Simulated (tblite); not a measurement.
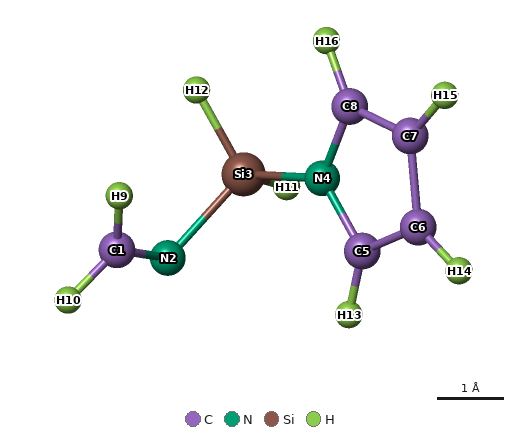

C5H8N2Si, before the relaxation. The picture is a ball-and-stick view, seen at a tilt.

Method: GFN2-xTB geometry optimisation, gas phase (tblite).

```xyz
16

C     2.6803    0.8199   -0.2391
N     2.3146   -0.2156   -0.9158
Si    1.1543   -1.2655   -0.1378
N    -0.4082   -0.4193   -0.0170
C    -1.0028    0.2900   -1.0043
C    -2.1917    0.7948   -0.5188
C    -2.2999    0.3700    0.8259
C    -1.1755   -0.3826    1.1250
H     2.2978    1.0968    0.7647
H     3.4062    1.5129   -0.6730
H     1.0083   -2.5011   -0.9504
H     1.6602   -1.5993    1.2129
H    -0.5519    0.3959   -1.9806
H    -2.8872    1.4061   -1.0683
H    -3.1144    0.5939    1.5154
H    -0.8977   -0.8879    2.0497
```

Where does the relaxation end?

The largest move after the best rigid fit is that of H9, 1.56 Å. By element the largest moves are H 1.56 Å, N 0.54 Å, C 0.47 Å, Si 0.28 Å. Among the contacts that change: C1–N2 1.290 → 1.246 Å, Si3–N4 1.781 → 1.746 Å, N2–Si3 1.748 → 1.720 Å, C7–C8 1.386 → 1.361 Å. Bond angles that change, for instance: C1–N2–Si3 115.9° → 136.3°, N2–Si3–H12 108.3° → 120.1°, N2–Si3–N4 109.1° → 103.2°. Among other motions, torsion angles change about N2–Si3 by about 60°. After 108 geometry steps the energy has fallen by 36.1 kJ/mol.

The structure at the end:

```xyz
16

C     3.1348    0.7569   -0.3597
N     2.0671    0.1830   -0.6472
Si    1.0976   -1.0584    0.0445
N    -0.4908   -0.3351    0.1048
C    -1.0972    0.3392   -0.9201
C    -2.3560    0.6973   -0.5468
C    -2.5437    0.2219    0.7732
C    -1.3896   -0.4026    1.1344
H     3.7401    0.5450    0.5263
H     3.5187    1.5295   -1.0224
H     1.1420   -2.1273   -0.9512
H     1.3671   -1.5289    1.4040
H    -0.5697    0.5126   -1.8365
H    -3.0713    1.2351   -1.1382
H    -3.4265    0.3360    1.3722
H    -1.1303   -0.8952    2.0511
```

The end point in the same view:

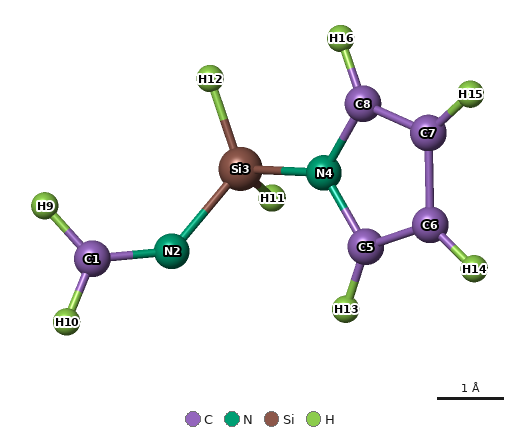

The GFN2-xTB geometry optimisation behind this (16 atoms in its input) took 0.76 s (wall time) on one thread of Arm Neoverse V1, with a peak memory of 0.18 GiB. The host was shared, so the time is rough.
